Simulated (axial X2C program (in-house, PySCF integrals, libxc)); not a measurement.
**Relativistic diatomic calculation for Bk₂**

- system: Bk₂, single determinant with Ω = 8.
- method: PBE0, two-component X2C with atomic mean-field Coulomb and Gaunt terms, Bk dyall-cv3z (cores contracted) (axial X2C program (in-house, PySCF integrals, libxc))

## The input
```
{"zs": [97, 97], "q": 0, "bas": ["dyall-cv3z", "dyall-cv3z"], "levels": ["PBE0", "HF", "PBEsol", "BP86", "B3LYP"], "cc": true, "r0": 3.36, "thr": -1.0, "nmax": 140}
```

The line is the task of a batch: nuclear charges, charge, bases, the levels to run, a first guess of the distance and further settings. This report covers PBE0 with spin-orbit coupling. The log is that of the reference distance 4.553 Å.

Hardware: 2 threads of Intel Xeon (Sapphire Rapids), 64 GiB of memory available, shared host.

The run was one of a batch that the task file lists, launched with:
```bash
python <driver script> task.json out
```

## Log
```
two-component X2C + atomic mean field  PBE0
basis functions 426  fitting functions 1898  grid points 5808
iter        total energy     max residual
   1     -64284.674881147     4.45e+00
   2     -64284.787039395     3.47e-03
   3     -64284.786814918     4.72e-03
   4     -64284.787195288     2.66e-04
   5     -64284.787195687     3.20e-04
   6     -64284.787196992     1.06e-04
   7     -64284.787197271     1.14e-05
   8     -64284.787197278     9.17e-06
   9     -64284.787197281     7.50e-06
  10     -64284.787197283     6.21e-06
converged
one-electron -89196.34225859  Coulomb 24968.34161259  exact exchange -264.47374628  xc functional -812.00285759  nuclear repulsion 1093.57091534  atomic mean-field constant -73.88086276
```

## The points of the curve

```
R (Å)    E (hartree)  dipole (D; origin at the first atom, positive when the second is positive)  highest filled (eV)  lowest empty (eV)
4.280  −64284.786897                                                                       −0.04                −3.25              −1.29
4.416  −64284.787143                                                                       −0.03                −3.24              −1.25
4.553  −64284.787197                                                                       −0.03                −3.24              −1.21
4.712  −64284.787089                                                                       −0.03                −3.24              −1.17
4.872  −64284.786852                                                                       −0.03                −3.24              −1.14
5.077  −64284.786464                                                                       −0.02                −3.25              −1.10
```

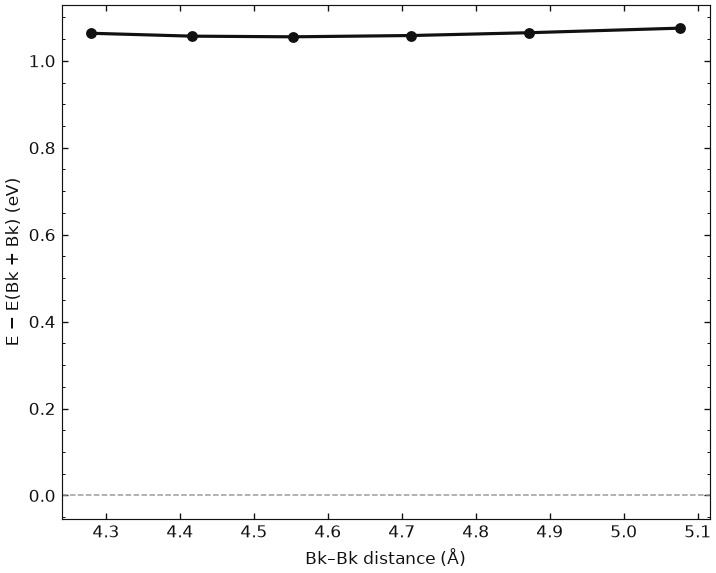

Energy at 6 bond lengths, for one set of occupations held fixed; the line joins the points. A polynomial of degree 4 through 6 points gives rₑ = 4.532 Å, ωₑ = 21.88 cm⁻¹, ωₑxₑ = 0.13 cm⁻¹ and Bₑ = 0.006643 cm⁻¹. The whole curve lies above Bk + Bk, so the molecule isn't bound against them at this level.

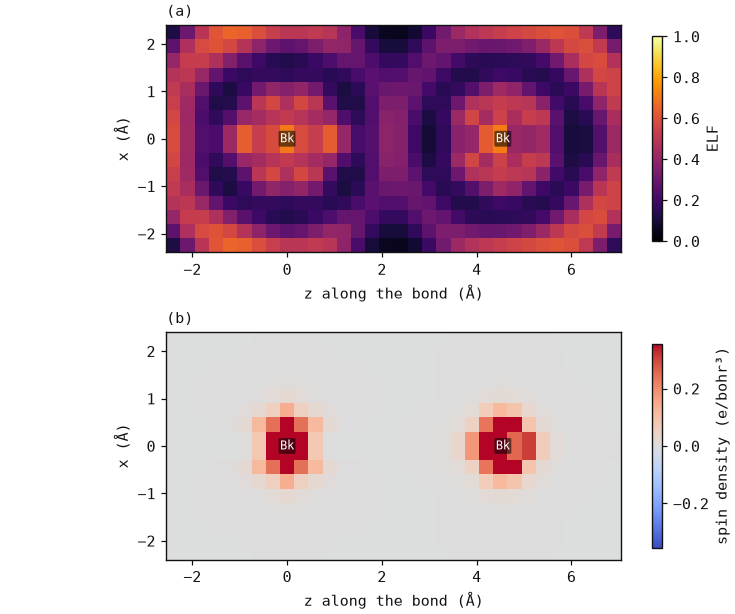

(a) electron localisation function; (b) spin density, in a plane that holds the axis, at 4.55 Å, on points 0.3 Å apart (one half computed, the other mirrored); the structure near the nuclei is finer than these points.

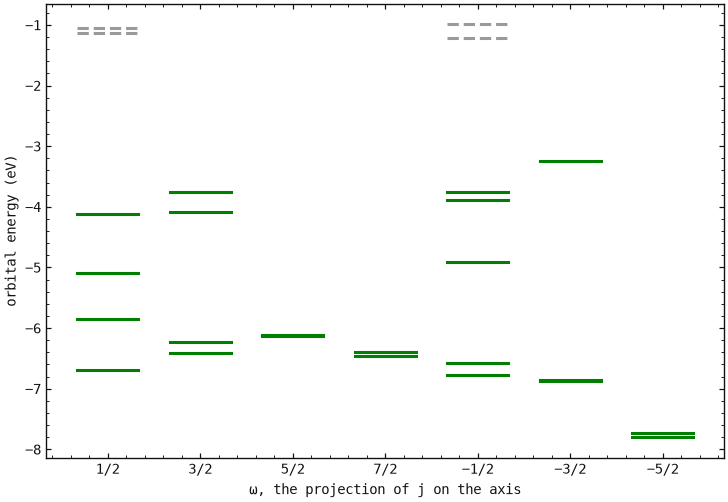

Orbital energies near the frontier at 4.55 Å, filled (solid) and empty (dashed). The highest filled spinor (−3/2; 100 % Bk f) lies at −3.24 eV, the lowest empty one (−1/2; 39 % Bk p, 37 % Bk p) at −1.21 eV.

## Summary

| quantity | value |
| --- | --- |
| outcome | converged |
| bond length rₑ | 4.532 Å |
| ωₑ | 21.88 cm⁻¹ |
| energy at the minimum | −64284.78720 hartree |
| depth below the fragments | −1.06 eV |
| wall time | 60 s (CPU time 2 min) |
